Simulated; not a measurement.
# Ta7N8 defect cell, Ta8N7 defect cell, Ta8N7O defect cell and more: relaxing cell and atoms, part 4 of 4

Aim: for Ta7N8 defect cell, Ta8N7 defect cell, Ta8N7O defect cell and more, 4 runs in a chain (relaxing cell and atoms).

DFT PBE, scalar-relativistic, plane waves, PAW. Earlier steps stand in the parts before.

**5. Relaxing cell and atoms: Ta7N7O defect cell**

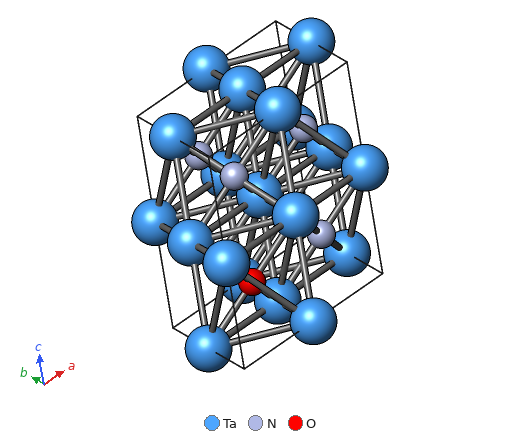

The structure of this step (tantalum blue, nitrogen light blue, oxygen red).

The input, input.yaml:

```yaml
crystal:
  lattice:
    - [0.0, 4.4, 4.4]
    - [4.4, 0.0, 4.4]
    - [4.4, 4.4, 0.0]
  atoms:
    - { symbol: Ta, position: [0.0, 0.0, 0.5] }
    - { symbol: Ta, position: [0.0, 0.5, 0.0] }
    - { symbol: Ta, position: [1.0, 0.5, 0.5] }
    - { symbol: Ta, position: [0.5, 0.0, 0.0] }
    - { symbol: Ta, position: [0.5, 1.0, 0.5] }
    - { symbol: Ta, position: [0.5, 0.5, 0.0] }
    - { symbol: Ta, position: [0.5, 0.5, 0.5] }
    - { symbol: "N", position: [0.25, 0.25, 0.75] }
    - { symbol: "N", position: [0.25, 0.75, 0.25] }
    - { symbol: "N", position: [0.25, 0.75, 0.75] }
    - { symbol: "N", position: [0.75, 0.25, 0.25] }
    - { symbol: "N", position: [0.75, 0.25, 0.75] }
    - { symbol: "N", position: [0.75, 0.75, 0.25] }
    - { symbol: "N", position: [0.75, 0.75, 0.75] }
    - { symbol: O, position: [0.25, 0.25, 0.25] }
scf:
  occupations: { method: gaussian, width: 0.1 }
output:
  forces: true
  stress: false
  eigenvalues: true
hamiltonian:
  xc: pbe
kpoints:
  mp_grid: { grid: [8, 8, 8] }
relax:
  f_tol: 0.01
  max_steps: 60
  cell: { stress_tol: 0.05 }
```

On the command line:

```bash
$ dft run input.yaml --threads 4 --pin off --max-ram 10240MiB --backend cpu --events-out ev --progress --plain --runs-dir out
```

Log:

```text
Warning: RAYON_NUM_THREADS=4 ignored (pool sized by the plan → 4); use --threads N
Engine: dft, x86_64-unknown-linux-gnu
Pseudopotentials: kind: paw
Pseudopotential: Ta, paw, valence charge 13, recommended cutoff 420 eV (normal), Ta.paw
Pseudopotential: N, paw, valence charge 5, recommended cutoff 420 eV (normal), N.paw
Pseudopotential: O, paw, valence charge 6, recommended cutoff 420 eV (normal), O.paw
Functional definition: PBE
  parameter kappa = 0.804
  parameter beta = 0.06672455060314922
  exchange = pbe_x(kappa = kappa, mu = beta*pi^2/3)
  correlation = pbe_c(beta = beta)
Crystal: 15 atoms, lattice volume = 170.368 Å³
Basis set: ecut = 420 eV, 3383 PW (Γ), exchange–correlation on 90×90×90 points (8 copies of the dense FFT grid, shifted against one another)
Bands: 81, of which v1, the nominal top of the filled ones, is band 66 counted from 1 (65 counted from 0)
Symmetry: 24 space group operations
Space group: F-43m (ITA 216), of the structure as read, at distance tolerance 5.5e-5 Å
k-points: 29 of 512 (time reversal used)
Non-local potential: Ta, projectors of the file, l = 0: 3, l = 1: 2, l = 2: 2, l = 3: 1
Non-local potential: N, projectors of the file, l = 0: 2, l = 1: 2, l = 2: 1
Non-local potential: O, projectors of the file, l = 0: 2, l = 1: 2, l = 2: 1
PAW form: soft (Blöchl's): semilocal exchange-correlation on the pseudo side does not see the compensation charge
PAW one-centre angular grid: Ta, 590 points (default); XC on 64 Gauss nodes
PAW one-centre angular grid: N, 110 points (default); XC on 64 Gauss nodes
PAW one-centre angular grid: O, 110 points (default); XC on 64 Gauss nodes
Initial density: superposition of atomic densities (neutral atoms: chi_scale 0, normalization atom), corrected by the library's trained network
Initial wavefunctions: pseudopotential atomic-orbital guess
Functional: x = pbe(κ = 0.804, μ = 0.2195149727645171), c = pbe(β = 0.06672455060314922)
SCF iter   1: F=—  HF=-72793.143962 eV  |F-HF|=—  |Δ(HF+E_count)|=         —  Δρ=6.05e-3  dr2=7.29e-2  ethr=1.77e-3  ⟨swp⟩=6.8  Hψ=9317  notcnv=0
preconditioner: auto → LDOS  [metal: Δε(μ)=0.023 eV  Ē_g=9.479 eV  σ=0.100 eV  W_gap=0.13  n_scr=58 (ndim 8)  ℏωp=24.8 eV  f_vac=0.015  D(μ)=6.35/eV (n_scr^D=58)  β→1.0]
SCF iter   2: F=—  HF=-72793.135687 eV  |F-HF|=—  |Δ(HF+E_count)|=   8.28e-3  Δρ=3.28e-3  dr2=1.99e-2  ethr=5.52e-5  ⟨swp⟩=2.0  Hψ=3824  notcnv=0  defer=6
SCF iter   3: F=—  HF=-72793.131860 eV  |F-HF|=—  |Δ(HF+E_count)|=   3.83e-3  Δρ=9.50e-4  dr2=1.73e-3  ethr=1.51e-5  ⟨swp⟩=2.0  Hψ=3229  notcnv=0  defer=6
SCF iter   4: F=—  HF=-72793.131548 eV  |F-HF|=—  |Δ(HF+E_count)|=   3.12e-4  Δρ=1.94e-4  dr2=9.65e-5  ethr=1.31e-6  ⟨swp⟩=2.0  Hψ=3223  notcnv=0  defer=6
SCF iter   5: F=—  HF=-72793.131765 eV  |F-HF|=—  |Δ(HF+E_count)|=   2.17e-4  Δρ=4.04e-5  dr2=3.95e-6  ethr=7.31e-8  ⟨swp⟩=2.0  Hψ=2972  notcnv=0  defer=4
SCF iter   6: F=—  HF=-72793.131764 eV  |F-HF|=—  |Δ(HF+E_count)|=   5.43e-7  Δρ=8.65e-6  dr2=2.14e-7  ethr=2.99e-9  ⟨swp⟩=2.1  Hψ=3236  notcnv=0  defer=4
SCF iter   7: F=-72793.131764 eV  HF=-72793.131764 eV  |F-HF|=4.85e-9  |Δ(HF+E_count)|=   3.14e-8  Δρ=2.19e-6  dr2=8.80e-9  ethr=7.58e-11  ⟨swp⟩=12.5  Hψ=11101  notcnv=0
SCF 1 converged in 7 iterations: F = -72793.131764 eV  dr2 = 8.80e-9
relax step   1: F+E_penalty+E_count = -72793.13176425 eV  Δ(F+E_penalty+E_count) = +0.000e0 eV  max|allowed force component| = 1.101e0 eV/Å  Δτ_max = 0.0000 Å  P = -5.595 GPa  Ω = 170.368 Å³  (7 SCF iters, dr2 threshold 1.00e-7 eV, accepted)
[... from here on, the SCF cycles and remarks between the steps are left out ...]
relax step   2: F+E_penalty+E_count = -72793.41730069 eV  Δ(F+E_penalty+E_count) = -2.855e-1 eV  max|allowed force component| = 3.247e-1 eV/Å  Δτ_max = 0.0477 Å  P = +3.997 GPa  Ω = 164.862 Å³  energy of the carried Pulay correction = +1.783e-2 eV  (6 SCF iters, dr2 threshold 1.50e-6 eV, accepted)
relax step   3: F+E_penalty+E_count = -72793.46963011 eV  Δ(F+E_penalty+E_count) = -5.233e-2 eV  max|allowed force component| = 1.690e-2 eV/Å  Δτ_max = 0.0312 Å  P = -0.512 GPa  Ω = 167.774 Å³  energy of the carried Pulay correction = +8.327e-3 eV  (6 SCF iters, dr2 threshold 1.50e-6 eV, accepted)
relax step   4: F+E_penalty+E_count = -72793.47144384 eV  Δ(F+E_penalty+E_count) = -1.814e-3 eV  max|allowed force component| = 6.601e-3 eV/Å  Δτ_max = 0.0024 Å  P = -0.011 GPa  Ω = 167.427 Å³  energy of the carried Pulay correction = +9.450e-3 eV  (4 SCF iters, dr2 threshold 6.54e-7 eV, accepted)
relax step   5: F+E_penalty+E_count = -72793.46302133 eV  Δ(F+E_penalty+E_count) = +8.423e-3 eV  max|allowed force component| = 7.124e-3 eV/Å  Δτ_max = 0.0000 Å  P = -0.097 GPa  Ω = 167.427 Å³  stress off target by 9.68e-2 GPa  SCF on the basis re-selected at this cell (its energy is not comparable with the rows above)  (5 SCF iters)
relax step   6: F+E_penalty+E_count = -72793.46321457 eV  Δ(F+E_penalty+E_count) = -1.932e-4 eV  max|allowed force component| = 4.167e-3 eV/Å  Δτ_max = 0.0005 Å  P = +0.014 GPa  Ω = 167.372 Å³  energy of the carried Pulay correction = +1.753e-4 eV  (5 SCF iters, dr2 threshold 2.34e-8 eV, accepted)
relax step   7: F+E_penalty+E_count = -72793.46321457 eV  Δ(F+E_penalty+E_count) = -5.530e-10 eV  max|allowed force component| = 4.185e-3 eV/Å  Δτ_max = 0.0000 Å  P = +0.014 GPa  Ω = 167.372 Å³  stress off target by 1.37e-2 GPa  SCF on the basis re-selected at this cell (its energy is not comparable with the rows above)  (4 SCF iters)
basis re-selected at this cell: Δ(F+E_penalty+E_count) = -5.530e-10 eV, ΔP = -0.001 GPa vs the last step (what re-selecting the basis moved, of the pressure what is left beyond the Pulay correction that the steps carried, after the strain that the cell walked since its last selection, with what the two solves' SCF thresholds leave and, on support functions, any second-order correction that the steps lacked; it is no measure of the basis error at this ecutwfc). This SCF's stress stands 1.37e-2 GPa from its target on what of the cell is left free (relax.cell.stress_tol is 5.00e-2 GPa) and its largest allowed force component is 4.18e-3 eV/Å (relax.f_tol is 1.00e-2 eV/Å): within both
SCF converged after 4 iterations
Free energy (F): -72793.463215 eV
Harris-Foulkes:  -72793.463215 eV  (|F-HF|=0.00e0)
Internal energy: -72793.429427 eV  (E = F + TS)
E sigma→0 (E₀):  -72793.446321 eV
Entropy (-TS):   -0.033787 eV (-2.252 meV/atom)
Fermi energy:    19.160438 eV
--- Per-component energies (eV) ---
  E_band       = -545.929807
  E_kinetic    = 3668.106785
  E_local      = -5388.578346  (includes V_loc(G=0)·N_el)
  E_nonlocal   = 467.623672
  E_hartree    = 1868.495040
  E_xc         = -2030.554185
  E_vxc        = -2066.958994  (∫ρ·V_xc dr)
  E_paw        = -59826.989520  (= ΣΔE_a)
  E_vpaw       = -963.117171  (= ΣTr[D̂ρ^β])
  E_aug_tail   = 0.004125  (compensation charges beyond the density's cutoff)
  E_ewald      = -11551.536999
  E_smearing   = -0.033787  (= −TS)
  E_closure    = 0.000000  (closes the sum)
  Σ components = -72793.463215   (vs F -72793.463215, Δ=0.00e0)
--- Forces (eV/Å), atoms counted from 1 ---
  atom   1  Ta     0.00000000    -0.00000000     0.00418453
  atom   2  Ta     0.00000000     0.00418453    -0.00000000
  atom   3  Ta    -0.00418453     0.00000000     0.00000000
  atom   4  Ta     0.00418453    -0.00000000    -0.00000000
  atom   5  Ta    -0.00000000    -0.00418453    -0.00000000
  atom   6  Ta     0.00000000    -0.00000000    -0.00418453
  atom   7  Ta    -0.00000000     0.00000000    -0.00000000
  atom   8  N     -0.00000000    -0.00000000    -0.00003865
  atom   9  N     -0.00000000    -0.00003865    -0.00000000
  atom  10  N      0.00003865    -0.00000000    -0.00000000
  atom  11  N     -0.00003865     0.00000000    -0.00000000
  atom  12  N      0.00000000     0.00003865    -0.00000000
  atom  13  N      0.00000000     0.00000000     0.00003865
  atom  14  N     -0.00000000    -0.00000000    -0.00000000
  atom  15  O     -0.00000000     0.00000000     0.00000000
  max |Σ_I F_I| component: 2.45e-17 eV/Å
--- Stress (GPa, compression-positive) ---
        0.013685       0.000000       0.000000
        0.000000       0.013685      -0.000000
        0.000000      -0.000000       0.013685
  P = ⅓ Tr σ = 0.0137 GPa (0.137 kbar)
--- Band table (eV; the first three rows and the last of 29) ---
  k-point 0: bands = ["-50.2704", "-50.2244", "-50.2244", "-50.2244", "-50.2022", "-50.2022", "-49.5754", "-17.5995", "-17.2616", "-17.2616", "-17.2616", "-17.0869", "-17.0869", "-17.0869", "-16.7422", "-16.7422", "-16.7422", "-16.6941", "-16.6941", "-16.6036", "-16.6036", "-16.6036", "-16.4788", "-16.4788", "-16.4788", "-16.1169", "-16.1169", "-16.1169", "-2.9775", "1.3356", "1.9640", "2.7395", "2.7395", "4.3067", "4.3067", "4.3067", "8.8951", "8.8951", "8.8951", "10.4986", "11.4787", "11.4787", "11.4787", "12.2230", "12.2230", "12.2230", "12.3921", "12.3921", "12.3921", "14.2188", "14.2188", "14.4057", "14.4057", "14.4057", "14.5791", "14.5791", "14.5791", "15.4775", "15.4775", "15.4775", "16.4245", "16.4245", "16.4245", "18.1161", "18.1161", "18.1161", "20.0218", "20.0218", "20.4300", "21.1516", "21.1516", "21.1516", "21.3041", "21.3041", "21.3041", "21.6087", "21.6087", "21.7118", "21.7187", "22.5797", "22.6389"]
[... 3 lines left out ...]
--- Relaxed structure (5 steps of the walk, 5 accepted, 2 SCFs on fresh bases) ---
  F+E_penalty+E_count = -72793.46321457 eV   max|allowed force component| = 4.185e-3 eV/Å   (the final SCF, on the basis selected at the relaxed cell)
  cell:  # Å, volume = 167.3721 Å³
    - [-4.687742270263942e-33, 4.374056214303371, 4.374056214303371]
    - [4.374056214303371, -3.5667604230269183e-34, 4.374056214303371]
    - [4.374056214303371, 4.374056214303371, -8.050687811975032e-33]
  atoms:
    - { symbol: Ta, position: [-0.008870125674315025, -0.008870125674315025, 0.508870125674315] }
    - { symbol: Ta, position: [-0.008870125674315, 0.508870125674315, -0.008870125674315027] }
    - { symbol: Ta, position: [0.991129874325685, 0.508870125674315, 0.5088701256743149] }
    - { symbol: Ta, position: [0.508870125674315, -0.008870125674315, -0.008870125674315027] }
    - { symbol: Ta, position: [0.508870125674315, 0.991129874325685, 0.5088701256743149] }
    - { symbol: Ta, position: [0.508870125674315, 0.508870125674315, -0.008870125674315] }
    - { symbol: Ta, position: [0.5, 0.5, 0.5] }
    - { symbol: N, position: [0.2466547331628238, 0.2466547331628238, 0.7533452668371762] }
    - { symbol: N, position: [0.24665473316282382, 0.7533452668371762, 0.24665473316282382] }
    - { symbol: N, position: [0.24665473316282382, 0.7533452668371762, 0.7533452668371763] }
    - { symbol: N, position: [0.7533452668371762, 0.24665473316282382, 0.24665473316282382] }
    - { symbol: N, position: [0.7533452668371762, 0.24665473316282382, 0.7533452668371763] }
    - { symbol: N, position: [0.7533452668371762, 0.7533452668371762, 0.24665473316282382] }
    - { symbol: N, position: [0.75, 0.75, 0.75] }
    - { symbol: O, position: [0.25, 0.25, 0.25] }
```

Wall time 48 s (4 threads of Intel Xeon Platinum 8488C (Sapphire Rapids), shared host); peak memory 0.86 GiB.

Relaxation path:

```
step  E - E(step 1) (eV/cell)  largest force component (eV/Å)  pressure (GPa)  volume (Å³)
   1                   0.0000                          1.1007           -5.59       170.37
   2                  -0.2855                          0.3247            4.00       164.86
   3                  -0.3379                          0.0169           -0.51       167.77
   4                  -0.3397                          0.0066           -0.01       167.43
   5                  -0.3313                          0.0071           -0.10       167.43
   6                  -0.3315                          0.0042            0.01       167.37
   7                  -0.3315                          0.0042            0.01       167.37
```

Step 1 is the start. Steps 5, 7 each repeat the geometry before them on a plane-wave basis chosen anew, so the energy can jump there without any move.

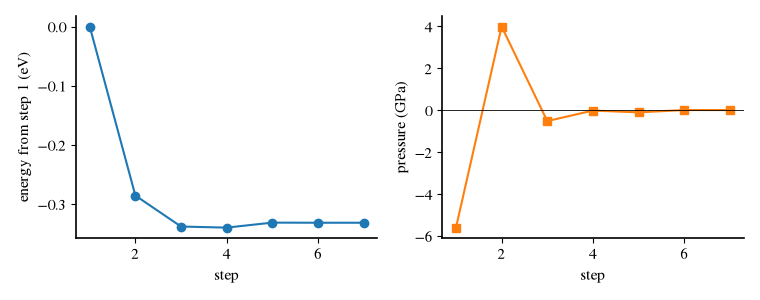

Energy and pressure along the relaxation.

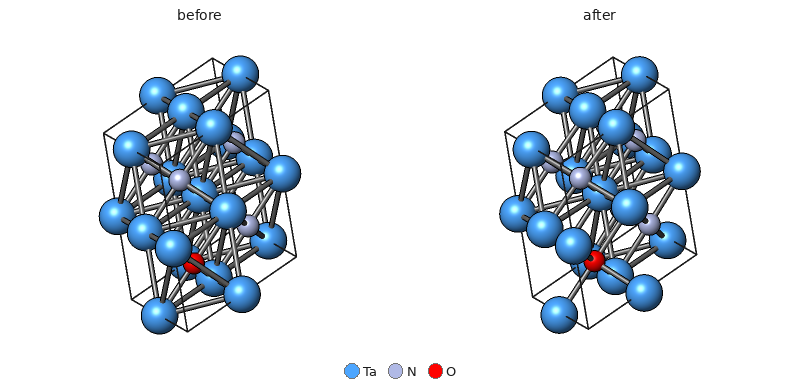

Before and after, at one scale. The change is too small to see at this scale.

|  | before | after | change |
| --- | --- | --- | --- |
| a (Å) | 6.223 | 6.186 | -0.6 % |
| b (Å) | 6.223 | 6.186 | -0.6 % |
| c (Å) | 6.223 | 6.186 | -0.6 % |
| volume (Å³/atom) | 11.36 | 11.16 | -1.8 % |
| shortest distance (Å) | 2.200 | 2.109 | -4.1 % |
| space group (0.01 Å) | F-43m | F-43m | same |

Forces and stress were held to the start's 24 operations: a distortion of lower symmetry was not tested.

**6. Results**

What follows sums up all 4 parts.

```
step              system  energy (eV)  gap on the mesh (eV)  time
   2   Ta7N8 defect cell   -72612.176                  0.00  33 s
   3   Ta8N7 defect cell   -82159.336                  0.00  39 s
   4  Ta8N7O defect cell   -82724.684                  0.00  45 s
   5  Ta7N7O defect cell   -72793.446                  0.00  48 s
```

Totals of different systems or levels have different zeros; only balanced differences at one level mean anything.

In words: The runs treat Ta without spin-orbit coupling. Spin polarisation is off in the runs that give these values; a magnetic solution could lie lower.
